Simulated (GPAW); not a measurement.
# Fe2 Ta2 Fe2 001: parallel and opposed starts

Does Fe2 Ta2 Fe2 001 prefer parallel or opposed moments, or none?

Method: PBE; plane waves with GPAW's PAW setups, scalar-relativistic, in GPAW 26.7.0.

## Step 1: Starting point

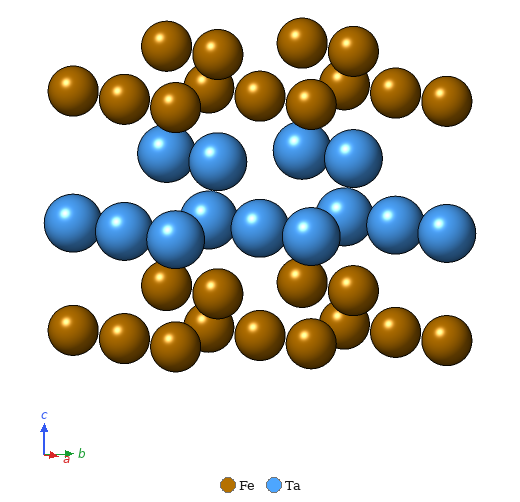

Start, viewed from the side, with the c axis up; iron orange, tantalum blue. 2×2×1 cells are drawn. Some periodic images of atoms are drawn too.

The cell holds 6 atoms: 4 Fe and 2 Ta. Its edges and angles: a = 3.303 Å, b = 3.303 Å, c = 18.545 Å, α = 90.0°, β = 90.0°, γ = 90.0°. ideal sites on the substrate's mesh, layer spacings from atomic volumes, unrelaxed, 12 A of vacuum. Vacuum lies along c.

## Step 2: Start 1: ferro ++++

The parallel start comes first: it fits the smallest cell, keeps the most symmetry and shows whether parallel moments form.

order1.py

```python
import json
import numpy as np
from ase import Atoms
from ase.parallel import paropen, parprint
from gpaw import GPAW

atoms = Atoms(['Fe', 'Fe', 'Ta', 'Ta', 'Fe', 'Fe'],
    cell=[[3.303, 0.0, 0.0],
         [0.0, 3.303, 0.0],
         [0.0, 0.0, 18.544569]],
    scaled_positions=[[0.0, 0.0, 0.323545],
         [0.5, 0.5, 0.381869],
         [0.0, 0.0, 0.455516],
         [0.5, 0.5, 0.544484],
         [0.0, 0.0, 0.618131],
         [0.5, 0.5, 0.676455]],
    pbc=True,
    magmoms=[2.6, 2.6, 0.0, 0.0, 2.6, 2.6])
atoms.calc = GPAW(mode={'name': 'pw', 'ecut': 450},
    xc='PBE',
    kpts={'size': (20, 20, 1), 'gamma': True},
    occupations={'name': 'fermi-dirac', 'width': 0.05},
    convergence={'density': 1e-05, 'energy': 1e-05},
    maxiter=200,
    mixer={'name': 'pulay', 'beta': 0.03, 'nmaxold': 8, 'weight': 100},
    symmetry={'tolerance': 1e-4},
    txt='order1.txt')
e = atoms.get_potential_energy(force_consistent=True)
res = {'free_energy': e, 'energy_sigma0': atoms.get_potential_energy(), 'fermi_energy': atoms.calc.get_fermi_level()}
res['moments'] = atoms.get_magnetic_moments().tolist()
res['total'] = atoms.get_magnetic_moment()
parprint('site moments (muB):', np.round(res['moments'], 3))
parprint(f"total moment: {res['total']:.3f} muB")
parprint(f'free energy: {e:.6f} eV')
atoms.calc.write('order1.gpw')
with paropen('results.json', 'w') as f:
    json.dump(res, f)
```

The run is started by

```bash
$ OMP_NUM_THREADS=1 mpirun -n 4 gpaw python order1.py > order1.log
```

Numbers of over 12 decimals in the logs are rounded to 6 here.

What it wrote:

```text
site moments (muB): [ 2.682  2.089 -0.306 -0.306  2.089  2.682]
total moment: 8.989 muB
free energy: -52.122915 eV

--- order1.txt ---
Input parameters:
  mode=PW(ecut=450),
  convergence={'density': 1e-05, 'energy': 1e-05},
  kpts=MonkhorstPack(size=(20, 20, 1), gamma=True),
  maxiter=200,
  mixer=Pulay(name='pulay', nmaxold=8, beta=0.03, weight=100, sigma=0.015, g_ss=None),
  occupations=Occupations(name='fermi-dirac', width=0.05),
  symmetry=Symmetry(tolerance=0.0001),
  xc=XC(name='PBE')

Diagonalizing LCAO Hamiltonian
Converting LCAO to pw mode
   .-------.
  /|       |
 * |       |
 | |       |
 | |       |
 | |       |
 | |       |
 | |       |
 | |  Fe   |
 | |       |
 | |       |
 Fe|  Ta   |
 | |       |
 | |       |
 | |       |
 Ta|  Fe   |
 | |       |
 | |       |
 Fe|       |
 | |       |
 | |       |
 | |       |
 | |       |
 | .-------.
 |/       /
 *-------*

Atoms  # Å, Bohr magnetons
|   | symbol |        x |        y |         z |    initial magnetic moments |
|---|--------|----------|----------|-----------|-----------------------------|
| 0 |     Fe | 0.000000 | 0.000000 |  6.000003 | ( 0.0000,  0.0000,  2.6000) |
| 1 |     Fe | 1.651500 | 1.651500 |  7.081596 | ( 0.0000,  0.0000,  2.6000) |
| 2 |     Ta | 0.000000 | 0.000000 |  8.447348 | ( 0.0000,  0.0000,  0.0000) |
| 3 |     Ta | 1.651500 | 1.651500 | 10.097221 | ( 0.0000,  0.0000,  0.0000) |
| 4 |     Fe | 0.000000 | 0.000000 | 11.462973 | ( 0.0000,  0.0000,  2.6000) |
| 5 |     Fe | 1.651500 | 1.651500 | 12.544566 | ( 0.0000,  0.0000,  2.6000) |

Unit cell  # Å
| periodic |        x |        y |         z |   lengths |    angles |
|----------|----------|----------|-----------|-----------|-----------|
|      yes | 3.303000 | 0.000000 |  0.000000 |  3.303000 | 90.000000 |
|      yes | 0.000000 | 3.303000 |  0.000000 |  3.303000 | 90.000000 |
|      yes | 0.000000 | 0.000000 | 18.544569 | 18.544569 | 90.000000 |

Number of symmetries: 8

BZ-sampling:
  Number of BZ points: 400
  Number of IBZ points: 66

  Monkhorst-Pack size: [20, 20, 1]
  Monkhorst-Pack shift: [0.025, 0.025, 0.0]

K-points  # in reciprocal-cell coordinates
|     |                                coordinates |     weight |
|-----|--------------------------------------------|------------|
|   0 | ( -0.00000000,  -0.00000000,   0.00000000) | 0.00250000 |
|   1 | (  0.05000000,  -0.00000000,   0.00000000) | 0.01000000 |
|   2 | (  0.05000000,   0.05000000,   0.00000000) | 0.01000000 |
|   3 | (  0.10000000,  -0.00000000,   0.00000000) | 0.01000000 |
|   4 | (  0.10000000,   0.05000000,   0.00000000) | 0.02000000 |
|   5 | (  0.10000000,   0.10000000,   0.00000000) | 0.01000000 |
|   6 | (  0.15000000,  -0.00000000,   0.00000000) | 0.01000000 |
|   7 | (  0.15000000,   0.05000000,   0.00000000) | 0.02000000 |
|   8 | (  0.15000000,   0.10000000,   0.00000000) | 0.02000000 |
|   9 | (  0.15000000,   0.15000000,   0.00000000) | 0.01000000 |
| ... |                                            |            |
|  65 | (  0.50000000,   0.50000000,   0.00000000) | 0.00250000 |

Plane wave coefficients: 4416
Cutoff: 450.000000 eV

Spin-components: 2 (collinear spins)
Bands:           46
Projectors:      36
Spin-degeneracy: 1
Datatype:        complex128

Parallelization:
  kpt:    4
  domain: 1
  band:   1

Density:
  Valence electrons: 58.0
  Components: 2
  Grid points: [18 18 96]
  Charge: 0.0  # |e|

Potential:
  Grid points: [18 18 96]

species:
  Fe:
    name:    Iron
    Z:       26.0
    valence: 8
    core:    18
    charge:  0.0  # [|e|]
    compensation charges:
      type: gauss
      rc: 0.33  # [Å]
      lmax: 2
    cutoffs:
      filter: 2.06  # [Å]
      core: 2.67  # [Å]
    projectors
    | kind |    occ | energy [eV] | rcut [Å] |
    |------|--------|-------------|----------|
    |   4s |  2.000 |      -5.291 |    1.164 |
    |   4p |  0.000 |      -1.326 |    1.058 |
    |   3d |  6.000 |      -7.505 |    1.058 |
    |    s |        |      21.920 |    1.164 |
    |    p |        |      25.885 |    1.058 |
    |    d |        |      19.706 |    1.058 |

    Using partial waves for Fe as LCAO basis

  Ta:
    name:    Tantalum
    Z:       73.0
    valence: 13
    core:    60
    charge:  0.0  # [|e|]
    compensation charges:
      type: gauss
      rc: 0.42  # [Å]
      lmax: 2
    cutoffs:
      filter: 2.36  # [Å]
      core: 3.45  # [Å]
    projectors
    | kind |    occ | energy [eV] | rcut [Å] |
    |------|--------|-------------|----------|
    |   5s |  2.000 |     -72.790 |    1.365 |
    |   6s |  2.000 |      -5.429 |    1.365 |
    |   5p |  6.000 |     -39.427 |    1.349 |
    |   6p |  0.000 |      -1.396 |    1.349 |
    |   5d |  3.000 |      -3.603 |    1.307 |
    |    d |        |      23.609 |    1.307 |

    Using partial waves for Ta as LCAO basis

Reference energy: -986822.701202  # eV

eigensolver:
  PPCG
  Converge bands: occupied
  niter=2

density mixing:
  Pulay-Mixer
  Linear mixing parameters: 0.03
  Old densities: 8
  Fourier metric: weight=100, sigma=0.015

occupation numbers:
  Fermi-Dirac:
    width: 0.0500  # eV

poisson solver:
  ecut: 3600.000000  # eV

xc functional:
  name: PBE with 2 nearest neighbor stencil

convergence criteria:
- Maximum integral of absolute [dens]ity change: 1e-05 electrons / valence electron
- Maximum [total energy] change in last 3 cyles: 1e-05 eV / valence electron
- Maximum integral of absolute [eigenst]ate change: 4e-08 eV^2 / valence electron
maximum number of iterations: 200

SCF iterations
|iter     |      energy | eigst |  dens |  magmom |
|---------|-------------|-------|-------|---------|
|iter:   1|       0s |  -54.043526 | +0.24 |       | +10.4184|
|iter:   2|      13s |  -53.537102 | -1.42 | -0.88 | +10.3771|
|iter:   3|      27s |  -52.925981 | -1.97 | -0.95 | +10.3045|
|iter:   4|      40s |  -52.014931 | -0.69 | -1.02 |  +9.9283|
|iter:   5|      53s |  -51.933918 | -2.07 | -1.16 |  +9.9538|
|iter:   6|      66s |  -51.854487 | -2.30 | -1.19 |  +9.9283|
|iter:   7|      79s |  -52.075184 | -1.75 | -1.27 |  +9.7023|
|iter:   8|      93s |  -51.914633 | -2.18 | -1.30 |  +9.6321|
|iter:   9|     106s |  -51.919289 | -3.26 | -1.46 |  +9.6177|
|iter:  10|     120s |  -51.940474 | -3.21 | -1.47 |  +9.5743|
[... 28 iterations left out ...]
|iter:  39|     475s |  -52.095683c| -7.54c| -4.34 |  +8.9904|
|iter:  40|     481s |  -52.095682c| -8.09c| -4.49 |  +8.9904|
|iter:  41|     487s |  -52.095682c| -8.56c| -4.48 |  +8.9904|
|iter:  42|     493s |  -52.095683c| -8.53c| -4.49 |  +8.9902|
|iter:  43|     499s |  -52.095682c| -8.15c| -4.53 |  +8.9901|
|iter:  44|     504s |  -52.095682c| -8.48c| -4.56 |  +8.9901|
|iter:  45|     510s |  -52.095682c| -8.51c| -4.54 |  +8.9900|
|iter:  46|     516s |  -52.095682c| -8.44c| -4.58 |  +8.9899|
|iter:  47|     522s |  -52.095683c| -7.92c| -4.65 |  +8.9894|
|iter:  48|     527s |  -52.095683c| -8.34c| -5.10c|  +8.9894|

Converged in 48 steps
Energy contributions relative to reference atoms: (reference = -986822.701202)

Energy contributions:
  Kinetic:          46.666389
  Coulomb:         -43.814212
  Zero:             -0.006793
  External:          0.000000
  Xc:              -54.913835
  Entropy:          -0.054464
  Spinorbit:         0.000000
  ----------------------------
  Free energy:     -52.122915
  Extrapolated:    -52.095683

dipole moment: (-27.960689, -27.960689, -0.000390)  # |e|*Ang

Total magnetic moment: (0.000000, 0.000000, 8.989404)

Local magnetic moments
|        x |        y |         z |
|----------|----------|-----------|
| 0.000000 | 0.000000 |  2.682489 |  # Fe   0
| 0.000000 | 0.000000 |  2.088778 |  # Fe   1
| 0.000000 | 0.000000 | -0.306291 |  # Ta   2
| 0.000000 | 0.000000 | -0.306291 |  # Ta   3
| 0.000000 | 0.000000 |  2.088778 |  # Fe   4
| 0.000000 | 0.000000 |  2.682489 |  # Fe   5

Fermi level: 2.303
Eigenvalues  # (at kpt = [-0.000, -0.000, 0.000])
| band index |      eig [eV] | occ [0-1] |      eig [eV] | occ [0-1] |
|------------|---------------|-----------|---------------|-----------|
|          0 |       -65.023 |     1.000 |       -65.153 |     1.000 |
|        ... |               |           |               |           |
|         20 |        -0.158 |     1.000 |         1.899 |     1.000 |
|         21 |        -0.109 |     1.000 |         2.067 |     0.991 |
|         22 |        -0.109 |     1.000 |         2.067 |     0.991 |
|         23 |         0.457 |     1.000 |         2.312 |     0.454 |
|         24 |         0.471 |     1.000 |         2.312 |     0.454 |
|         25 |         0.500 |     1.000 |         2.325 |     0.389 |
|         26 |         0.619 |     1.000 |         2.450 |     0.050 |
|         27 |         0.619 |     1.000 |         2.468 |     0.035 |
|         28 |         0.720 |     1.000 |         2.468 |     0.035 |
|         29 |         0.720 |     1.000 |         2.872 |     0.000 |
|         30 |         1.282 |     1.000 |         3.335 |     0.000 |
|         31 |         1.499 |     1.000 |         3.681 |     0.000 |
|         32 |         1.570 |     1.000 |         3.777 |     0.000 |
|         33 |         3.227 |     0.000 |         3.777 |     0.000 |
|         34 |         3.227 |     0.000 |         3.805 |     0.000 |
|         35 |         3.406 |     0.000 |         4.423 |     0.000 |
|        ... |               |           |               |           |
|         45 |         8.622 |     0.000 |         8.844 |     0.000 |

No gap
No difference between direct/indirect transitions
```

Run time: 9.2 min. Hardware: 4 MPI ranks of Intel Xeon Platinum 8259CL at 2.50GHz (Skylake/Cascade Lake), shared host; peak memory 1.4 GiB; 37 min of CPU time.

Spin moment in the augmentation sphere by atom:

```tsv
atom	spin moment in the augmentation sphere (μB)
Fe1	2.68
Fe2	2.09
Ta3	-0.31
Ta4	-0.31
Fe5	2.09
Fe6	2.68
```

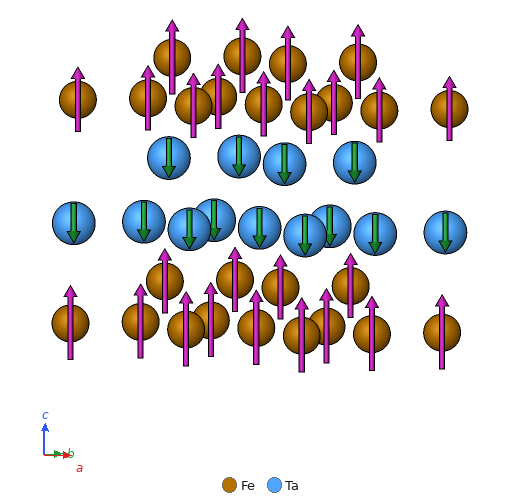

Spin moment in the augmentation sphere as arrows, the longest 2.68 μB. Up and down stand for the sign. Arrows give size and sign along the axis of quantisation, drawn up and down the page. Each arrow also spans its atom, so small moments look longer than they are. The two directions have two colours. 2×2×1 cells are drawn. Some periodic images of atoms are drawn too.

This step gave:

* magnetization: 8.989 μB
* final state: ferromagnetic

After 48 cycles the largest moment stands at 2.68 μB.

(Continued in part 2 of 2.)

[Logs and program files are shortened in this print: banners, set-up blocks, solver, clock and traceback lines can be left out without a mark of their own.]

[Logs are printed without paths, hosts, clocks, repeated set-up lines and the standing remarks that a program may print on its own settings, such as how far it seeks lower states.]

[Hosts, paths, dates, database ids (printed as entryN), source tags and the programs' standing remarks are cut or masked in the printed files.]

[Where a cell is said to come from a database of computed structures, the database is the Materials Project.]
